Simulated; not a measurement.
**Molecular dynamics of SiH2ClF (part 1 of 4)**

SiH2ClF, computed with RKS PBE/def2-SVP.

It belongs to a series of runs on one base structure; here: dynamics from the start.

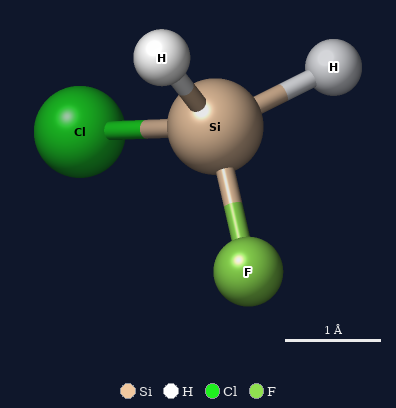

The input geometry (ball-and-stick view, seen at a tilt).

The input:
```yaml
crystal:
  periodic: [false, false, false]
  atoms:
    - { symbol: Si, position_ang: [0.015363, -0.017705, 0.00582] }
    - { symbol: H, position_ang: [0.034158, 0.031025, 1.499453] }
    - { symbol: Cl, position_ang: [1.959574, -0.004231, -0.689435] }
    - { symbol: F, position_ang: [-0.750272, 1.3153, -0.539881] }
    - { symbol: H, position_ang: [-0.686823, -1.218388, -0.540957] }
basis:
  gaussian: { orbitals: def2-SVP }
hamiltonian:
  xc: pbe
md:
  timestep: 0.5
  n_steps: 100
  ensemble: nve
  temperature: 400.0
  initial_velocities: maxwell_boltzmann
  seed: 805998
  masses: [{ species: H, mass: 2.014 }]
```

Launched with:
```bash
dft run input.yaml --threads 1 --pin off --max-ram 2048MiB --backend cpu --events-out ev --progress --plain --runs-dir out
```

Log:
```
Engine: dft, aarch64-unknown-linux-gnu
Functional definition: PBE
  parameter kappa = 0.804
  parameter beta = 0.06672455060314922
  exchange = pbe_x(kappa = kappa, mu = beta*pi^2/3)
  correlation = pbe_c(beta = beta)
655 factors; their error is unknown
mean field evaluation 1: about -23130.3239 eV, gradient 3.0e1 eV
mean field evaluation 2: about -23125.4549 eV, gradient 6.5e1 eV
mean field evaluation 4: about -23131.8822 eV, gradient 1.3e0 eV
mean field evaluation 8: about -23131.8876 eV, gradient 2.2e-2 eV
mean field evaluation 16: about -23131.8357 eV, gradient 2.6e-5 eV
mean field -23131.83570811 eV, -850.0792829516 hartree, gradient 2.6e-5 eV, S^2 0.000000; 0 other end points of the search recorded, 0 dependent functions left out
the calculation of the forces begins
reference -23131.83573367 eV, -850.0792838908 hartree; 21, 21 occupied and 39, 39 virtual orbitals, 655 factors
md step     0: t =     0.00 fs  T =   400.0 K  F+E_penalty+E_count = -23131.83570811 eV  E_kin = 0.155112 eV  conserved = -23131.68059611 eV  (23 SCF iters)
these checks for a lower state are left out or cut short: starts, cluster_reference, orbital_swaps, neighbouring_geometries, increment
655 factors; their error is unknown
mean field -23131.83516542 eV, -850.0792630081 hartree, gradient 9.2e-6 eV, S^2 0.000000; 0 other end points of the search recorded, 0 dependent functions left out
the calculation of the forces begins
reference -23131.83519097 eV, -850.0792639472 hartree; 21, 21 occupied and 39, 39 virtual orbitals, 655 factors
md step     1: t =     0.50 fs  T =   398.6 K  F+E_penalty+E_count = -23131.83516542 eV  E_kin = 0.154570 eV  conserved = -23131.68059505 eV  (27 SCF iters)
[... from here on the SCF iterations and repeated set-up lines of each step are left out, up to the last step ...]
md step     2: t =     1.00 fs  T =   394.4 K  F+E_penalty+E_count = -23131.83354874 eV  E_kin = 0.152957 eV  conserved = -23131.68059163 eV  (27 SCF iters)
md step     3: t =     1.50 fs  T =   387.7 K  F+E_penalty+E_count = -23131.83091137 eV  E_kin = 0.150325 eV  conserved = -23131.68058640 eV  (28 SCF iters)
md step     4: t =     2.00 fs  T =   378.5 K  F+E_penalty+E_count = -23131.82733552 eV  E_kin = 0.146756 eV  conserved = -23131.68057995 eV  (27 SCF iters)
md step     5: t =     2.50 fs  T =   367.1 K  F+E_penalty+E_count = -23131.82292629 eV  E_kin = 0.142354 eV  conserved = -23131.68057219 eV  (27 SCF iters)
md step     6: t =     3.00 fs  T =   353.9 K  F+E_penalty+E_count = -23131.81780636 eV  E_kin = 0.137242 eV  conserved = -23131.68056387 eV  (28 SCF iters)
md step     7: t =     3.50 fs  T =   339.2 K  F+E_penalty+E_count = -23131.81210722 eV  E_kin = 0.131552 eV  conserved = -23131.68055551 eV  (28 SCF iters)
md step     8: t =     4.00 fs  T =   323.4 K  F+E_penalty+E_count = -23131.80596152 eV  E_kin = 0.125414 eV  conserved = -23131.68054755 eV  (28 SCF iters)
md step     9: t =     4.50 fs  T =   306.8 K  F+E_penalty+E_count = -23131.79949595 eV  E_kin = 0.118956 eV  conserved = -23131.68054037 eV  (28 SCF iters)
md step    10: t =     5.00 fs  T =   289.6 K  F+E_penalty+E_count = -23131.79282540 eV  E_kin = 0.112291 eV  conserved = -23131.68053419 eV  (28 SCF iters)
md step    11: t =     5.50 fs  T =   272.1 K  F+E_penalty+E_count = -23131.78604911 eV  E_kin = 0.105520 eV  conserved = -23131.68052910 eV  (28 SCF iters)
md step    12: t =     6.00 fs  T =   254.6 K  F+E_penalty+E_count = -23131.77924905 eV  E_kin = 0.098724 eV  conserved = -23131.68052509 eV  (28 SCF iters)
md step    13: t =     6.50 fs  T =   237.2 K  F+E_penalty+E_count = -23131.77249026 eV  E_kin = 0.091968 eV  conserved = -23131.68052203 eV  (27 SCF iters)
md step    14: t =     7.00 fs  T =   220.0 K  F+E_penalty+E_count = -23131.76582311 eV  E_kin = 0.085303 eV  conserved = -23131.68051967 eV  (28 SCF iters)
md step    15: t =     7.50 fs  T =   203.1 K  F+E_penalty+E_count = -23131.75928695 eV  E_kin = 0.078769 eV  conserved = -23131.68051772 eV  (27 SCF iters)
md step    16: t =     8.00 fs  T =   186.7 K  F+E_penalty+E_count = -23131.75291436 eV  E_kin = 0.072398 eV  conserved = -23131.68051591 eV  (25 SCF iters)
md step    17: t =     8.50 fs  T =   170.8 K  F+E_penalty+E_count = -23131.74673549 eV  E_kin = 0.066221 eV  conserved = -23131.68051399 eV  (28 SCF iters)
md step    18: t =     9.00 fs  T =   155.4 K  F+E_penalty+E_count = -23131.74078178 eV  E_kin = 0.060270 eV  conserved = -23131.68051163 eV  (27 SCF iters)
md step    19: t =     9.50 fs  T =   140.8 K  F+E_penalty+E_count = -23131.73508923 eV  E_kin = 0.054580 eV  conserved = -23131.68050882 eV  (27 SCF iters)
md step    20: t =    10.00 fs  T =   126.9 K  F+E_penalty+E_count = -23131.72970009 eV  E_kin = 0.049194 eV  conserved = -23131.68050580 eV  (21 SCF iters)
md step    21: t =    10.50 fs  T =   113.9 K  F+E_penalty+E_count = -23131.72466262 eV  E_kin = 0.044160 eV  conserved = -23131.68050241 eV  (21 SCF iters)
md step    22: t =    11.00 fs  T =   101.9 K  F+E_penalty+E_count = -23131.72003101 eV  E_kin = 0.039532 eV  conserved = -23131.68049877 eV  (20 SCF iters)
md step    23: t =    11.50 fs  T =    91.2 K  F+E_penalty+E_count = -23131.71586330 eV  E_kin = 0.035368 eV  conserved = -23131.68049507 eV  (21 SCF iters)
md step    24: t =    12.00 fs  T =    81.8 K  F+E_penalty+E_count = -23131.71221871 eV  E_kin = 0.031727 eV  conserved = -23131.68049152 eV  (21 SCF iters)
md step    25: t =    12.50 fs  T =    73.9 K  F+E_penalty+E_count = -23131.70915480 eV  E_kin = 0.028666 eV  conserved = -23131.68048883 eV  (21 SCF iters)
md step    26: t =    13.00 fs  T =    67.7 K  F+E_penalty+E_count = -23131.70672198 eV  E_kin = 0.026236 eV  conserved = -23131.68048617 eV  (21 SCF iters)
md step    27: t =    13.50 fs  T =    63.1 K  F+E_penalty+E_count = -23131.70496303 eV  E_kin = 0.024479 eV  conserved = -23131.68048430 eV  (20 SCF iters)
md step    28: t =    14.00 fs  T =    60.4 K  F+E_penalty+E_count = -23131.70390763 eV  E_kin = 0.023424 eV  conserved = -23131.68048339 eV  (17 SCF iters)
md step    29: t =    14.50 fs  T =    59.5 K  F+E_penalty+E_count = -23131.70357009 eV  E_kin = 0.023086 eV  conserved = -23131.68048360 eV  (17 SCF iters)
md step    30: t =    15.00 fs  T =    60.5 K  F+E_penalty+E_count = -23131.70394712 eV  E_kin = 0.023462 eV  conserved = -23131.68048497 eV  (17 SCF iters)
md step    31: t =    15.50 fs  T =    63.3 K  F+E_penalty+E_count = -23131.70501638 eV  E_kin = 0.024529 eV  conserved = -23131.68048727 eV  (18 SCF iters)
md step    32: t =    16.00 fs  T =    67.7 K  F+E_penalty+E_count = -23131.70673728 eV  E_kin = 0.026246 eV  conserved = -23131.68049096 eV  (20 SCF iters)
md step    33: t =    16.50 fs  T =    73.6 K  F+E_penalty+E_count = -23131.70905033 eV  E_kin = 0.028555 eV  conserved = -23131.68049564 eV  (20 SCF iters)
md step    34: t =    17.00 fs  T =    80.9 K  F+E_penalty+E_count = -23131.71188004 eV  E_kin = 0.031379 eV  conserved = -23131.68050080 eV  (21 SCF iters)
md step    35: t =    17.50 fs  T =    89.3 K  F+E_penalty+E_count = -23131.71513870 eV  E_kin = 0.034632 eV  conserved = -23131.68050625 eV  (20 SCF iters)
md step    36: t =    18.00 fs  T =    98.6 K  F+E_penalty+E_count = -23131.71873099 eV  E_kin = 0.038219 eV  conserved = -23131.68051245 eV  (28 SCF iters)
md step    37: t =    18.50 fs  T =   108.4 K  F+E_penalty+E_count = -23131.72255715 eV  E_kin = 0.042039 eV  conserved = -23131.68051851 eV  (28 SCF iters)
md step    38: t =    19.00 fs  T =   118.6 K  F+E_penalty+E_count = -23131.72652038 eV  E_kin = 0.045996 eV  conserved = -23131.68052407 eV  (27 SCF iters)
md step    39: t =    19.50 fs  T =   128.9 K  F+E_penalty+E_count = -23131.73053185 eV  E_kin = 0.050003 eV  conserved = -23131.68052881 eV  (24 SCF iters)
md step    40: t =    20.00 fs  T =   139.2 K  F+E_penalty+E_count = -23131.73451574 eV  E_kin = 0.053983 eV  conserved = -23131.68053249 eV  (28 SCF iters)
md step    41: t =    20.50 fs  T =   149.3 K  F+E_penalty+E_count = -23131.73841329 eV  E_kin = 0.057878 eV  conserved = -23131.68053494 eV  (27 SCF iters)
md step    42: t =    21.00 fs  T =   159.0 K  F+E_penalty+E_count = -23131.74218557 eV  E_kin = 0.061649 eV  conserved = -23131.68053630 eV  (28 SCF iters)
md step    43: t =    21.50 fs  T =   168.3 K  F+E_penalty+E_count = -23131.74581341 eV  E_kin = 0.065277 eV  conserved = -23131.68053624 eV  (28 SCF iters)
md step    44: t =    22.00 fs  T =   177.3 K  F+E_penalty+E_count = -23131.74929751 eV  E_kin = 0.068762 eV  conserved = -23131.68053517 eV  (28 SCF iters)
md step    45: t =    22.50 fs  T =   186.0 K  F+E_penalty+E_count = -23131.75265443 eV  E_kin = 0.072121 eV  conserved = -23131.68053338 eV  (27 SCF iters)
md step    46: t =    23.00 fs  T =   194.4 K  F+E_penalty+E_count = -23131.75591209 eV  E_kin = 0.075381 eV  conserved = -23131.68053125 eV  (27 SCF iters)
md step    47: t =    23.50 fs  T =   202.6 K  F+E_penalty+E_count = -23131.75910384 eV  E_kin = 0.078575 eV  conserved = -23131.68052919 eV  (27 SCF iters)
md step    48: t =    24.00 fs  T =   210.8 K  F+E_penalty+E_count = -23131.76226211 eV  E_kin = 0.081735 eV  conserved = -23131.68052757 eV  (27 SCF iters)
md step    49: t =    24.50 fs  T =   218.9 K  F+E_penalty+E_count = -23131.76541226 eV  E_kin = 0.084886 eV  conserved = -23131.68052675 eV  (27 SCF iters)
md step    50: t =    25.00 fs  T =   227.0 K  F+E_penalty+E_count = -23131.76856749 eV  E_kin = 0.088041 eV  conserved = -23131.68052697 eV  (27 SCF iters)
md step    51: t =    25.50 fs  T =   235.2 K  F+E_penalty+E_count = -23131.77172573 eV  E_kin = 0.091197 eV  conserved = -23131.68052884 eV  (28 SCF iters)
md step    52: t =    26.00 fs  T =   243.3 K  F+E_penalty+E_count = -23131.77486602 eV  E_kin = 0.094335 eV  conserved = -23131.68053122 eV  (27 SCF iters)
md step    53: t =    26.50 fs  T =   251.2 K  F+E_penalty+E_count = -23131.77795223 eV  E_kin = 0.097418 eV  conserved = -23131.68053450 eV  (28 SCF iters)
md step    54: t =    27.00 fs  T =   258.9 K  F+E_penalty+E_count = -23131.78093347 eV  E_kin = 0.100395 eV  conserved = -23131.68053844 eV  (28 SCF iters)
md step    55: t =    27.50 fs  T =   266.1 K  F+E_penalty+E_count = -23131.78374857 eV  E_kin = 0.103206 eV  conserved = -23131.68054270 eV  (28 SCF iters)
md step    56: t =    28.00 fs  T =   272.8 K  F+E_penalty+E_count = -23131.78633130 eV  E_kin = 0.105784 eV  conserved = -23131.68054694 eV  (28 SCF iters)
md step    57: t =    28.50 fs  T =   278.7 K  F+E_penalty+E_count = -23131.78861577 eV  E_kin = 0.108065 eV  conserved = -23131.68055081 eV  (25 SCF iters)
md step    58: t =    29.00 fs  T =   283.6 K  F+E_penalty+E_count = -23131.79054176 eV  E_kin = 0.109988 eV  conserved = -23131.68055403 eV  (28 SCF iters)
md step    59: t =    29.50 fs  T =   287.5 K  F+E_penalty+E_count = -23131.79205862 eV  E_kin = 0.111503 eV  conserved = -23131.68055583 eV  (28 SCF iters)
md step    60: t =    30.00 fs  T =   290.3 K  F+E_penalty+E_count = -23131.79313096 eV  E_kin = 0.112574 eV  conserved = -23131.68055718 eV  (27 SCF iters)
md step    61: t =    30.50 fs  T =   291.9 K  F+E_penalty+E_count = -23131.79373743 eV  E_kin = 0.113180 eV  conserved = -23131.68055751 eV  (28 SCF iters)
md step    62: t =    31.00 fs  T =   292.2 K  F+E_penalty+E_count = -23131.79387359 eV  E_kin = 0.113317 eV  conserved = -23131.68055683 eV  (28 SCF iters)
md step    63: t =    31.50 fs  T =   291.4 K  F+E_penalty+E_count = -23131.79355141 eV  E_kin = 0.112996 eV  conserved = -23131.68055582 eV  (27 SCF iters)
md step    64: t =    32.00 fs  T =   289.4 K  F+E_penalty+E_count = -23131.79279540 eV  E_kin = 0.112242 eV  conserved = -23131.68055353 eV  (27 SCF iters)
md step    65: t =    32.50 fs  T =   286.5 K  F+E_penalty+E_count = -23131.79164346 eV  E_kin = 0.111093 eV  conserved = -23131.68055068 eV  (28 SCF iters)
md step    66: t =    33.00 fs  T =   282.6 K  F+E_penalty+E_count = -23131.79014152 eV  E_kin = 0.109594 eV  conserved = -23131.68054750 eV  (28 SCF iters)
md step    67: t =    33.50 fs  T =   278.0 K  F+E_penalty+E_count = -23131.78834066 eV  E_kin = 0.107796 eV  conserved = -23131.68054422 eV  (28 SCF iters)
md step    68: t =    34.00 fs  T =   272.7 K  F+E_penalty+E_count = -23131.78629348 eV  E_kin = 0.105752 eV  conserved = -23131.68054105 eV  (28 SCF iters)
md step    69: t =    34.50 fs  T =   266.9 K  F+E_penalty+E_count = -23131.78405071 eV  E_kin = 0.103513 eV  conserved = -23131.68053819 eV  (28 SCF iters)
md step    70: t =    35.00 fs  T =   260.8 K  F+E_penalty+E_count = -23131.78165800 eV  E_kin = 0.101122 eV  conserved = -23131.68053580 eV  (28 SCF iters)
md step    71: t =    35.50 fs  T =   254.3 K  F+E_penalty+E_count = -23131.77915322 eV  E_kin = 0.098619 eV  conserved = -23131.68053402 eV  (28 SCF iters)
md step    72: t =    36.00 fs  T =   247.6 K  F+E_penalty+E_count = -23131.77656448 eV  E_kin = 0.096032 eV  conserved = -23131.68053292 eV  (28 SCF iters)
md step    73: t =    36.50 fs  T =   240.8 K  F+E_penalty+E_count = -23131.77390890 eV  E_kin = 0.093376 eV  conserved = -23131.68053251 eV  (27 SCF iters)
md step    74: t =    37.00 fs  T =   233.8 K  F+E_penalty+E_count = -23131.77119236 eV  E_kin = 0.090660 eV  conserved = -23131.68053276 eV  (28 SCF iters)
md step    75: t =    37.50 fs  T =   226.6 K  F+E_penalty+E_count = -23131.76841066 eV  E_kin = 0.087877 eV  conserved = -23131.68053385 eV  (24 SCF iters)
md step    76: t =    38.00 fs  T =   219.2 K  F+E_penalty+E_count = -23131.76555009 eV  E_kin = 0.085015 eV  conserved = -23131.68053500 eV  (28 SCF iters)
md step    77: t =    38.50 fs  T =   211.6 K  F+E_penalty+E_count = -23131.76259247 eV  E_kin = 0.082056 eV  conserved = -23131.68053652 eV  (27 SCF iters)
md step    78: t =    39.00 fs  T =   203.7 K  F+E_penalty+E_count = -23131.75951672 eV  E_kin = 0.078979 eV  conserved = -23131.68053765 eV  (27 SCF iters)
md step    79: t =    39.50 fs  T =   195.4 K  F+E_penalty+E_count = -23131.75630444 eV  E_kin = 0.075767 eV  conserved = -23131.68053775 eV  (28 SCF iters)
md step    80: t =    40.00 fs  T =   186.7 K  F+E_penalty+E_count = -23131.75294596 eV  E_kin = 0.072408 eV  conserved = -23131.68053771 eV  (28 SCF iters)
md step    81: t =    40.50 fs  T =   177.7 K  F+E_penalty+E_count = -23131.74944163 eV  E_kin = 0.068905 eV  conserved = -23131.68053670 eV  (27 SCF iters)
md step    82: t =    41.00 fs  T =   168.3 K  F+E_penalty+E_count = -23131.74580789 eV  E_kin = 0.065273 eV  conserved = -23131.68053456 eV  (28 SCF iters)
md step    83: t =    41.50 fs  T =   158.7 K  F+E_penalty+E_count = -23131.74207938 eV  E_kin = 0.061548 eV  conserved = -23131.68053121 eV  (28 SCF iters)
md step    84: t =    42.00 fs  T =   149.0 K  F+E_penalty+E_count = -23131.73830993 eV  E_kin = 0.057783 eV  conserved = -23131.68052667 eV  (27 SCF iters)
md step    85: t =    42.50 fs  T =   139.4 K  F+E_penalty+E_count = -23131.73457185 eV  E_kin = 0.054051 eV  conserved = -23131.68052119 eV  (27 SCF iters)
md step    86: t =    43.00 fs  T =   130.1 K  F+E_penalty+E_count = -23131.73095279 eV  E_kin = 0.050438 eV  conserved = -23131.68051504 eV  (27 SCF iters)
md step    87: t =    43.50 fs  T =   121.3 K  F+E_penalty+E_count = -23131.72755108 eV  E_kin = 0.047042 eV  conserved = -23131.68050862 eV  (27 SCF iters)
md step    88: t =    44.00 fs  T =   113.4 K  F+E_penalty+E_count = -23131.72446925 eV  E_kin = 0.043967 eV  conserved = -23131.68050240 eV  (21 SCF iters)
md step    89: t =    44.50 fs  T =   106.5 K  F+E_penalty+E_count = -23131.72180661 eV  E_kin = 0.041310 eV  conserved = -23131.68049689 eV  (21 SCF iters)
md step    90: t =    45.00 fs  T =   101.0 K  F+E_penalty+E_count = -23131.71965141 eV  E_kin = 0.039159 eV  conserved = -23131.68049250 eV  (21 SCF iters)
md step    91: t =    45.50 fs  T =    96.9 K  F+E_penalty+E_count = -23131.71807383 eV  E_kin = 0.037584 eV  conserved = -23131.68048962 eV  (21 SCF iters)
md step    92: t =    46.00 fs  T =    94.5 K  F+E_penalty+E_count = -23131.71712002 eV  E_kin = 0.036632 eV  conserved = -23131.68048851 eV  (21 SCF iters)
md step    93: t =    46.50 fs  T =    93.7 K  F+E_penalty+E_count = -23131.71680813 eV  E_kin = 0.036319 eV  conserved = -23131.68048922 eV  (21 SCF iters)
md step    94: t =    47.00 fs  T =    94.5 K  F+E_penalty+E_count = -23131.71712698 eV  E_kin = 0.036635 eV  conserved = -23131.68049173 eV  (21 SCF iters)
md step    95: t =    47.50 fs  T =    96.8 K  F+E_penalty+E_count = -23131.71803694 eV  E_kin = 0.037541 eV  conserved = -23131.68049578 eV  (25 SCF iters)
md step    96: t =    48.00 fs  T =   100.5 K  F+E_penalty+E_count = -23131.71947340 eV  E_kin = 0.038972 eV  conserved = -23131.68050108 eV  (21 SCF iters)
md step    97: t =    48.50 fs  T =   105.3 K  F+E_penalty+E_count = -23131.72135207 eV  E_kin = 0.040845 eV  conserved = -23131.68050718 eV  (21 SCF iters)
md step    98: t =    49.00 fs  T =   111.0 K  F+E_penalty+E_count = -23131.72357556 eV  E_kin = 0.043062 eV  conserved = -23131.68051361 eV  (21 SCF iters)
```

Run time: the PBE/def2-SVP dynamics run behind this (5 atoms in its input) needed 2.1 min (wall time) on one thread of Arm Neoverse V1, with a peak memory of 0.096 GiB. The host was shared, so the time is rough. The program was a development build.
